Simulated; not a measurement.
# W2Br2F: one candidate of a structure search

The task: take a trial cell of W2Br2F to zero force and stress.

Program: an electronic-structure code. Level of theory: DFT PBE, scalar-relativistic, plane waves, PAW. These are calculated values, not measurements.

2 further runs of the same task are left out: 1 that didn't finish, 1 set aside as unsound or not needed.

## 1. The starting structure

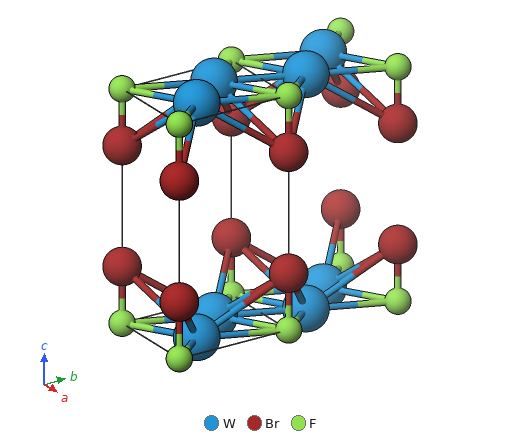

Start, viewed slightly off an axis; tungsten blue, bromine red, fluorine green. 1×2×1 cells are drawn. Atoms on the faces are drawn again on the opposite ones.

As a file:

```cif
data_structure
_symmetry_space_group_name_H-M 'P 1'
_symmetry_Int_Tables_number 1
_cell_length_a 4.5428
_cell_length_b 4.5428
_cell_length_c 6.4564
_cell_angle_alpha 90.000
_cell_angle_beta 90.000
_cell_angle_gamma 120.000
_cell_volume 115.39
loop_
_atom_site_label
_atom_site_type_symbol
_atom_site_fract_x
_atom_site_fract_y
_atom_site_fract_z
_atom_site_occupancy
W1 W 0.33333 0.66667 0.00000 1
W2 W 0.66667 0.33333 0.00000 1
Br1 Br 0.00000 0.00000 0.75822 1
Br2 Br 0.00000 0.00000 0.24178 1
F1 F 0.00000 0.00000 0.00000 1
```

Recipe of the guess: random cell by space group and Wyckoff sites (P6/mmm, No. 191). The dimensions are guesses.

## 2. The guess as it stands, on a coarse mesh

The input, input.yaml:

```yaml
crystal:
  lattice:
    - [4.5428417, 0.0, 0.0]
    - [-2.27142085, 3.93421632, 0.0]
    - [0.0, 0.0, 6.45641031]
  atoms:
    - { symbol: W, position: [0.33333333, 0.66666667, 0.0] }
    - { symbol: W, position: [0.66666667, 0.33333333, 0.0] }
    - { symbol: Br, position: [0.0, 0.0, 0.75821572] }
    - { symbol: Br, position: [0.0, 0.0, 0.24178428] }
    - { symbol: F, position: [0.0, 0.0, 0.0] }
basis:
  ecutwfc: 420
kpoints:
  mp_grid: { grid: [6, 6, 4] }
hamiltonian:
  xc: pbe
scf:
  occupations: { method: gaussian, width: 0.1 }
  lower_state_search: "off"
output:
  forces: true
  stress: true
  eigenvalues: true
```

The run is started by

```bash
> dft run input.yaml --threads 1 --pin off --max-ram 2560MiB --backend cpu --events-out ev --progress --plain --runs-dir out
```

Output, cut to the lines that bear on the results:

```text
Warning: RAYON_NUM_THREADS=1 ignored (pool sized by the plan → 1); use --threads N
[...]
Pseudopotentials: kind: paw
Pseudopotential: W, paw, valence charge 14, recommended cutoff 420 eV (normal), W.paw
Pseudopotential: Br, paw, valence charge 7, recommended cutoff 420 eV (normal), Br.paw
Pseudopotential: F, paw, valence charge 7, recommended cutoff 420 eV (normal), F.paw
Functional definition: PBE
[...]
Crystal: 5 atoms, lattice volume = 115.392 Å³
Basis set: ecut = 420 eV, 2283 PW (Γ), exchange–correlation on 64×64×90 points (8 copies of the dense FFT grid, shifted against one another)
Bands: 30, of which v1, the nominal top of the filled ones, is band 25 counted from 1 (24 counted from 0)
Symmetry: 24 space group operations
[...]
SCF converged after 8 iterations
Free energy (F): -27124.918281 eV
[...]
E sigma→0 (E₀):  -27124.899606 eV
Entropy (-TS):   -0.037352 eV (-7.470 meV/atom)
Fermi energy:    9.419677 eV
[...]
--- Forces (eV/Å), atoms counted from 1 ---
  atom   1  W      0.00000000     0.00000000     0.00000000
  atom   2  W     -0.00000000    -0.00000000     0.00000000
  atom   3  Br    -0.00000000     0.00000000   -21.96433030
  atom   4  Br     0.00000000     0.00000000    21.96433030
  atom   5  F      0.00000000     0.00000000     0.00000000
[...]
--- Stress (GPa, compression-positive) ---
        5.590350       0.000000       0.000000
        0.000000       5.590350       0.000000
        0.000000       0.000000      92.980862
  P = ⅓ Tr σ = 34.7205 GPa (347.205 kbar)
--- Band table (eV; the first three rows and the last of 21) ---
[...]
```

It took 3.2 s on 1 thread of Intel Xeon at 2.60GHz (Ice Lake), shared host; peak memory 0.45 GiB.

The probe gives pressure 34.7 GPa, largest force 21.96 eV/Å, gap on this mesh none (metal). A cheap, loose relaxation comes first.

(Continued in part 2 of 3.)
